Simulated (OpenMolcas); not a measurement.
## Run report: CuNH₃F₃ (charge −1), excited-state calculation (part 1 of 3)

System: CuNH₃F₃, charge −1, multiplicity 2, SMILES [NH3]->[Cu-]([F])([F])[F].
Method: MC-PDFT (ftrevPBE)/ANO-R1, sfX2C (OpenMolcas 26.06).

The geometry comes from this level: GFN2-xTB.

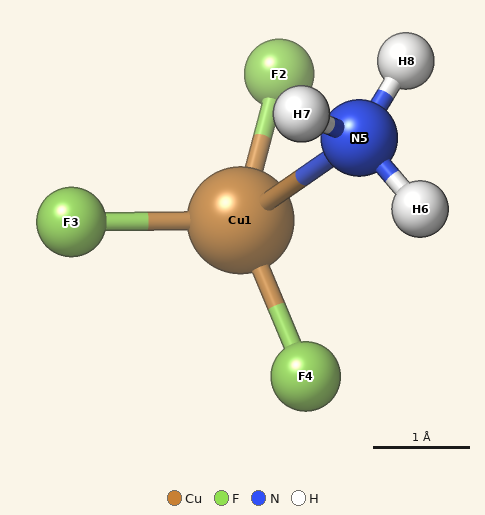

Figure 1. The structure as given in the input (ball-and-stick view, seen at a tilt; atoms are numbered from 1 in the order of the input). Sticks mark near contacts. Bond lengths as drawn: Cu–F 1.80 Å, Cu–N 2.44 Å and H–N 1.01 Å.

## The input
```
&GATEWAY
Coord
8
angstrom
Cu       0.013360       1.219990      -0.350610
F        1.724130       1.012530      -0.857630
F       -0.034570       2.217430       1.144890
F       -1.656250       1.043300      -0.985610
N       -0.013080      -1.153630       0.229120
H       -0.831380      -1.524410      -0.225910
H       -0.039780      -1.307690       1.222950
H        0.837580      -1.507520      -0.177210
Basis=ANO-R1
Group=NoSym
RICD
&SEWARD
&RASSCF
FileOrb=$CurrDir/step2.RasOrb
Spin=2
Nactel=9 0 0
Inactive=29
Ras2=5
CIRoot=5 5 1
OrbListing=Nothing
&MCPDFT
KSDFT=FT:revPBE
```

Machine: 1 thread of Arm Neoverse V1, 24 GiB of memory available, shared host.

Command:
```bash
export MOLCAS_MEM=1860
pymolcas step6.input > step6.log
```

## Output
```
--- Start Module: gateway ---

                                              &GATEWAY

                       available to each process: 1.9 GB of memory, 1 thread

++    Symmetry information:
      ---------------------

                    Character Table for C1

                             E
                    a        1  x, y, xy, Rz, z, xz, Ry, yz, Rx, I
--

++    Basis set information:
      ----------------------

      Basis set label: CU.ANO-R...5S3P2D1F.

      Electronic valence basis set:
      ------------------
      Associated Effective Charge  29.000000 au
      Associated Actual Charge     29.000000 au
      Nuclear Model: Finite nucleus - Gaussian distribution
        Gaussian exponent, Xi/bohr**(-2):  2.76660E+08

      Shell  nPrim  nBasis  Cartesian Spherical Contaminant
         s      21       5        X
         p      13       3        X
         d       9       2                 X
         f       5       1                 X

      Basis set label: F.ANO-R...3S2P1D.

      Electronic valence basis set:
      ------------------
      Associated Effective Charge   9.000000 au
      Associated Actual Charge      9.000000 au
      Nuclear Model: Finite nucleus - Gaussian distribution
        Gaussian exponent, Xi/bohr**(-2):  5.35469E+08

      Shell  nPrim  nBasis  Cartesian Spherical Contaminant
         s      13       3        X
         p       8       2        X
         d       4       1                 X

      Basis set label: N.ANO-R...3S2P1D.

      Electronic valence basis set:
      ------------------
      Associated Effective Charge   7.000000 au
      Associated Actual Charge      7.000000 au
      Nuclear Model: Finite nucleus - Gaussian distribution
        Gaussian exponent, Xi/bohr**(-2):  6.28656E+08

      Shell  nPrim  nBasis  Cartesian Spherical Contaminant
         s      13       3        X
         p       8       2        X
         d       4       1                 X

      Basis set label: H.ANO-R...2S1P.

      Electronic valence basis set:
      ------------------
      Associated Effective Charge   1.000000 au
      Associated Actual Charge      1.000000 au
      Nuclear Model: Finite nucleus - Gaussian distribution
        Gaussian exponent, Xi/bohr**(-2):  2.12482E+09

      Shell  nPrim  nBasis  Cartesian Spherical Contaminant
         s       7       2        X
         p       4       1        X
--

++    Molecular structure info:
      -------------------------

                    ************************************************
                    **** Cartesian Coordinates / bohr, angstrom ****
                    ************************************************

     Center  Label                x              y              z                     x              y              z
        1      CU1              0.025247       2.305447      -0.662557              0.013360       1.219990      -0.350610
        2      F2               3.258134       1.913404      -1.620686              1.724130       1.012530      -0.857630
        3      F3              -0.065328       4.190335       2.163529             -0.034570       2.217430       1.144890
        4      F4              -3.129859       1.971551      -1.862533             -1.656250       1.043300      -0.985610
        5      N5              -0.024718      -2.180045       0.432974             -0.013080      -1.153630       0.229120
        6      H6              -1.571081      -2.880717      -0.426908             -0.831380      -1.524410      -0.225910
        7      H7              -0.075173      -2.471176       2.311041             -0.039780      -1.307690       1.222950
        8      H8               1.582797      -2.848800      -0.334878              0.837580      -1.507520      -0.177210

                    ***************************************
                    *    InterNuclear Distances / bohr    *
                    ***************************************

               1 CU1           2 F2            3 F3            4 F4            5 N5            6 H6
    1 CU1      0.000000
    2 F2       3.394594        0.000000
    3 F3       3.398201        5.527213        0.000000
    4 F4       3.392067        6.392833        5.524810        0.000000
    5 N5       4.617610        5.634799        6.601380        5.669833        0.000000
    6 H6       5.431399        6.908691        7.679677        5.294839        1.903044        0.000000
    7 H7       5.627477        6.767123        6.663152        6.818185        1.901167        3.146717
    8 H8       5.394404        5.209476        7.649038        6.912209        1.902875        3.155381

               7 H7            8 H8
    7 H7       0.000000
    8 H8       3.145211        0.000000

                    *******************************************
                    *    InterNuclear Distances / angstrom    *
                    *******************************************

               1 CU1           2 F2            3 F3            4 F4            5 N5            6 H6
    1 CU1      0.000000
    2 F2       1.796342        0.000000
    3 F3       1.798250        2.924875        0.000000
    4 F4       1.795005        3.382942        2.923604        0.000000
    5 N5       2.443534        2.981807        3.493300        3.000346        0.000000
    6 H6       2.874172        3.655922        4.063910        2.801908        1.007048        0.000000
    7 H7       2.977932        3.581007        3.525988        3.608028        1.006054        1.665171
    8 H8       2.854596        2.756736        4.047696        3.657784        1.006958        1.669756

               7 H7            8 H8
    7 H7       0.000000
    8 H8       1.664374        0.000000

                    **************************************
                    *    Valence Bond Angles / degree    *
                    **************************************
                          Atom centers                 Phi
                      6 H6       5 N5       7 H7       111.62
                      6 H6       5 N5       8 H8       112.01
                      7 H7       5 N5       8 H8       111.54
--

            Nuclear Potential Energy            388.66191878 au

--- Stop Module: gateway /rc=_RC_ALL_IS_WELL_ ---
--- Module gateway spent 2 seconds ---

--- Start Module: seward ---

                                              &SEWARD

                       available to each process: 1.9 GB of memory, 1 thread

               SEWARD will generate:
                  Multipole Moment integrals up to order  2
                  Kinetic Energy integrals
                  Nuclear Attraction integrals (finite nuclei - Gaussian type)
                  One-Electron Hamiltonian integrals
                  Velocity integrals
                  Relativistic X2C integrals
                  Orbital angular momentum around (  0.0173   1.8963  -0.4318 )
                  Velocity quadrupole around (  0.0173   1.8963  -0.4318 )
                  Atomic mean-field integrals
                  RI decomposed two-electron repulsion integrals stored Cholesky style
                   - acCD auxiliary basis
                   - CD Threshold:   1.00E-04

                   Integrals are discarded if absolute value <: 1.00E-14
                   Integral cutoff threshold is set to       <: 1.00E-16

            Nuclear Potential Energy            388.66191878 au

      Basis set specifications :
      Symmetry species         a
      Basis functions          102

--- Stop Module: seward /rc=_RC_ALL_IS_WELL_ ---
--- Module seward spent 4 seconds ---

--- Start Module: rasscf ---

                                              &RASSCF

                       available to each process: 1.9 GB of memory, 1 thread

      Header of the ONEINT file:
      --------------------------

      OrdInt status: non-squared

      Cartesian coordinates in angstrom:
      -----------------------------------------------------
      No.  Label        X            Y            Z
      -----------------------------------------------------
       1   CU1        0.01336000   1.21999000  -0.35061000
       2   F2         1.72413000   1.01253000  -0.85763000
       3   F3        -0.03457000   2.21743000   1.14489000
       4   F4        -1.65625000   1.04330000  -0.98561000
       5   N5        -0.01308000  -1.15363000   0.22912000
       6   H6        -0.83138000  -1.52441000  -0.22591000
       7   H7        -0.03978000  -1.30769000   1.22295000
       8   H8         0.83758000  -1.50752000  -0.17721000
      -----------------------------------------------------
      Nuclear repulsion energy =  388.66191878

++    Wave function specifications:
      -----------------------------

      Number of closed shell electrons          58
      Number of electrons in active shells       9
      Max number of holes in RAS1 space          0
      Max nr of electrons in RAS3 space          0
      Number of inactive orbitals               29
      Number of active orbitals                  5
      Number of secondary orbitals              68
      Spin quantum number                      0.5
      State symmetry                             1
--

++    Orbital specifications:
      -----------------------

      Symmetry species                           1
                                                 a
      Frozen orbitals                            0
      Inactive orbitals                         29
      Active orbitals                            5
      RAS1 orbitals                              0
      RAS2 orbitals                              5
      RAS3 orbitals                              0
      Secondary orbitals                        68
      Deleted orbitals                           0
      Number of basis functions                102
--

++    CI expansion specifications:
      ----------------------------

      Number of CSFs                             5
      Number of determinants                     5
      Number of root(s) required                 5
      Root chosen for geometry opt.              5
      CI roots used                              1     2     3     4     5
      weights                                0.200 0.200 0.200 0.200 0.200
      highest root included in the CI            5
      max. size of the explicit Hamiltonian      5
--

++    Optimization specifications:
      ----------------------------

      RASSCF algorithm: LK RI/DF
      Maximum number of macro iterations       200
      Maximum number of SX iterations          100
      Threshold for RASSCF energy            1.000E-08
      Threshold for max MO rotation          1.000E-01
      Threshold for max BLB element          1.000E-04
      Level shift parameter                  5.000E-01
      Make Quasi-Newton update
--

      The MO-coefficients are taken from the file:
      step2.RasOrb
      Title: RASSCF average (pseudo-natural) orbitals

      Total molecular charge   -1.00

      ************************************************************************************************************************
      *                                            Wave function control section                                             *
      ************************************************************************************************************************

                                         RASSCF iterations: Energy and convergence statistics
                                         ----------------------------------------------------

          iter iter root      energy       change     param      element    value   shift minimum  type update hh:mm:ss
 Nr of preliminary CI iterations:   1
      Total energies have been shifted. Add                -2000.00 au
        1   1    3    0    -8.19500575    0.00E+00  -5.32E-06   27  35 1  8.02E-06   0.58   0.00    SX    NO    0:00:00
        2   1    3    0    -8.19500576   -2.03E-10  -2.52E-06   27  35 1  5.65E-06   0.58   0.00    SX    NO    0:00:00
        3   1    3    0    -8.19500576   -1.07E-10   1.78E-06   27  35 1  3.98E-06   0.58   0.00    SX    NO    0:00:00
        4   1    3    0    -8.19500576   -7.23E-11   1.27E-06   27  35 1  2.83E-06   0.58   0.00    SX    NO    0:00:00
      Convergence after  4 iterations
        5   1    3    0    -8.19500576   -3.62E-11   1.27E-06   27  35 1  2.02E-06   0.58   0.00    SX    NO    0:00:00

      ************************************************************************************************************************
                                                      Wave function printout:
                       occupation of active orbitals, and spin coupling of open shells (u,d: Spin up or down)
      ************************************************************************************************************************

      Note: transformation to natural orbitals
      has been made, which may change the order of the CSFs.

      printout of CI-coefficients larger than  0.05 for root  1
      energy=   -2008.224518
      conf/sym  11111     Coeff  Weight
             1  2222u   0.37474 0.14043
             2  222u2  -0.05404 0.00292
             3  22u22  -0.84689 0.71722
             4  2u222   0.17743 0.03148
             5  u2222   0.32855 0.10794

      printout of CI-coefficients larger than  0.05 for root  2
      energy=   -2008.207845
      conf/sym  11111     Coeff  Weight
             1  2222u   0.12023 0.01446
             2  222u2  -0.77635 0.60271
             3  22u22   0.32971 0.10871
             4  2u222   0.32871 0.10805
             5  u2222   0.40752 0.16607

      printout of CI-coefficients larger than  0.05 for root  3
      energy=   -2008.183496
      conf/sym  11111     Coeff  Weight
             1  2222u   0.84641 0.71640
             2  222u2   0.34571 0.11951
             3  22u22   0.37748 0.14249
             4  2u222   0.14621 0.02138

      printout of CI-coefficients larger than  0.05 for root  4
      energy=   -2008.182354
      conf/sym  11111     Coeff  Weight
             1  2222u   0.35875 0.12870
             2  222u2  -0.50010 0.25010
             3  22u22  -0.11740 0.01378
             4  2u222  -0.63582 0.40426
             5  u2222  -0.45072 0.20315

      printout of CI-coefficients larger than  0.05 for root  5
      energy=   -2008.176817
      conf/sym  11111     Coeff  Weight
             2  222u2   0.15732 0.02475
             3  22u22   0.13339 0.01779
             4  2u222  -0.65941 0.43482
             5  u2222   0.72293 0.52263

      Natural orbitals and occupation numbers for root  1
      sym 1:   2.000000   2.000000   1.000000   2.000000   2.000000

      Natural orbitals and occupation numbers for root  2
      sym 1:   2.000000   2.000000   2.000000   1.000000   2.000000

      Natural orbitals and occupation numbers for root  3
      sym 1:   2.000000   2.000000   2.000000   2.000000   1.000000

      Natural orbitals and occupation numbers for root  4
      sym 1:   2.000000   1.000000   2.000000   2.000000   2.000000

      Natural orbitals and occupation numbers for root  5
      sym 1:   1.000000   2.000000   2.000000   2.000000   2.000000

      ************************************************************************************************************************
      *                                                    Final results                                                     *
      ************************************************************************************************************************

++    Final optimization conditions:
      ------------------------------
```

Cost: the OpenMolcas run behind this (8 atoms in its input) took 20 s of wall time on one thread of Arm Neoverse V1. The machine was shared, so the time is rough.
